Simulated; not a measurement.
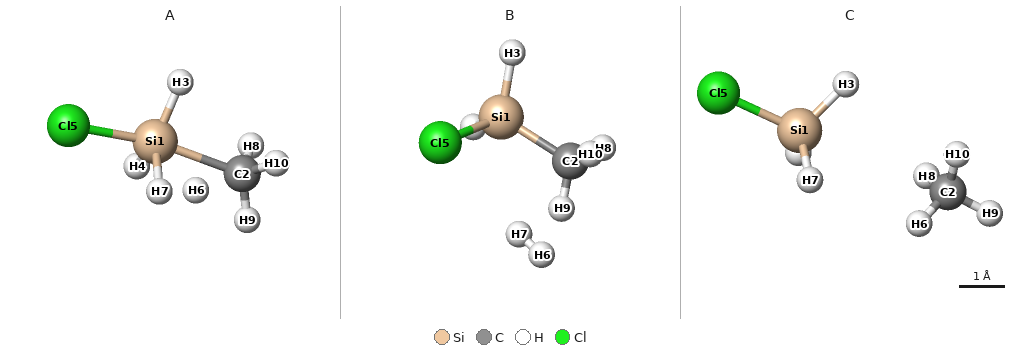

Three geometries of CH$_{7}$ClSi: a saddle point and the two minima that it joins, in shuffled order. A ball-and-stick model, seen from a free direction. Sticks join atoms that are closer than about 1.2 times the sum of their covalent radii (a little more with hydrogen).

Stationary points at PBE0-D4/def2-TZVP, single-point energies with CCSD(T)/CBS (def2-TZVPP where no basis is named). The energies are electronic, without zero-point or thermal terms, and both ends are the minima reached downhill from the saddle, with any fragments still in contact. CCSD(T)/CBS stands for a frozen-core estimate: MP2 correlation extrapolated from def2-TZVPP and def2-QZVPP, CCSD(T) minus MP2 from the smaller set.

> Identify the saddle point and describe the reaction.

Frame A is the saddle point. Counted by bonded pieces, B holds CH₅ClSi + H₂ and C holds CH₄ + SiH₃Cl. From B over the saddle to C, bonds form: Si1–H7 (4.02 → 1.69 → 1.48 Å), C2–H6 (3.82 → 1.55 → 1.09 Å). Bonds break: Si1–C2 (1.86 → 2.12 → 3.69 Å), H6–H7 (0.75 → 0.97 → 2.91 Å). The saddle has one imaginary mode, 1327i cm⁻¹. With CCSD(T)/CBS the barrier is 70.3 kcal/mol from B and 75.0 kcal/mol from C, and C lies 4.7 kcal/mol below B.

Time and hardware: 3 of the runs behind this (PBE0-D4/def2-TZVP vibrational analysis; inputs of 10 atoms) needed 2.3 to 2.6 min of wall time each, on 4 threads of Intel Xeon at 2.5 GHz. Launch command: `dft run in.yaml --threads 4 --pin off --events-out ev --progress --plain --max-ram 9574MiB`. The hosts were shared, and the program was a development build.
